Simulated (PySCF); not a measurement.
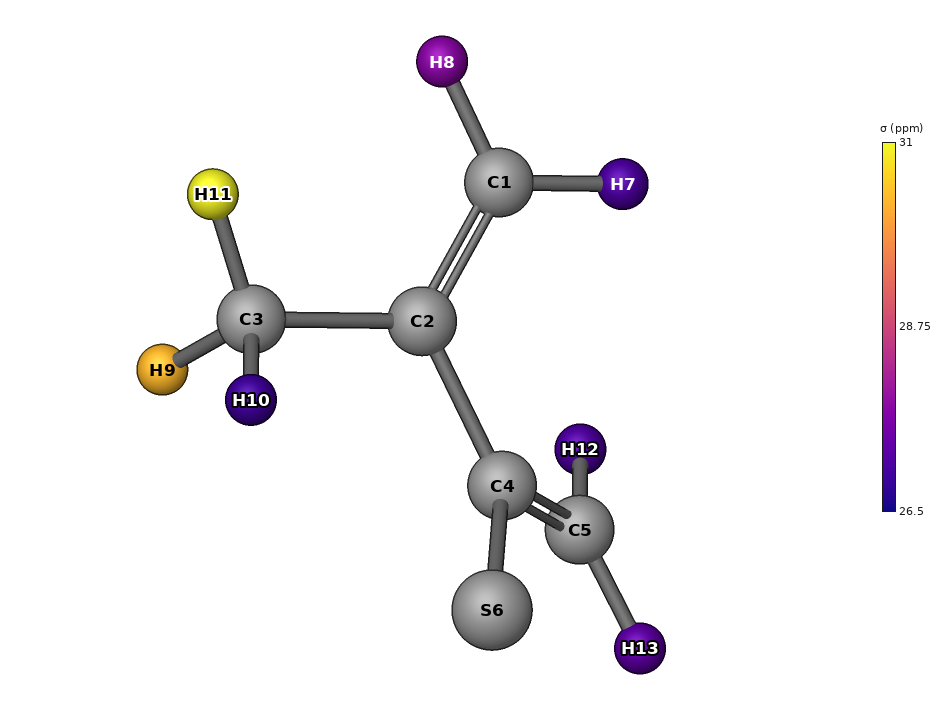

Atoms are coloured by their isotropic NMR shieldings (H only, the others grey). Charge −1, singlet. The computed structure is the end point of a GFN2-xTB optimisation. No frequency run is at hand to confirm it as a minimum. Method: GIAO PBE0/pcSseg-1 NMR shielding, non-relativistic, gas phase (PySCF 2.14.0).

Which H atom is the most shielded (lowest chemical shift)?

H11 (30.92 ppm).

Which H atom is the least shielded (highest chemical shift)?

H10 (26.95 ppm).

How wide is the range of H shifts?

3.97 ppm.

List the isotropic NMR shieldings of the H atoms.

| atom | σ (ppm) |
| --- | --- |
| H7 | 27.09 |
| H8 | 27.77 |
| H9 | 30.30 |
| H10 | 26.95 |
| H11 | 30.92 |
| H12 | 27.11 |
| H13 | 27.28 |

The PBE0/pcSseg-1 NMR shielding run behind this (13 atoms in its input) took 12 s of wall time on one thread (processor not recorded).
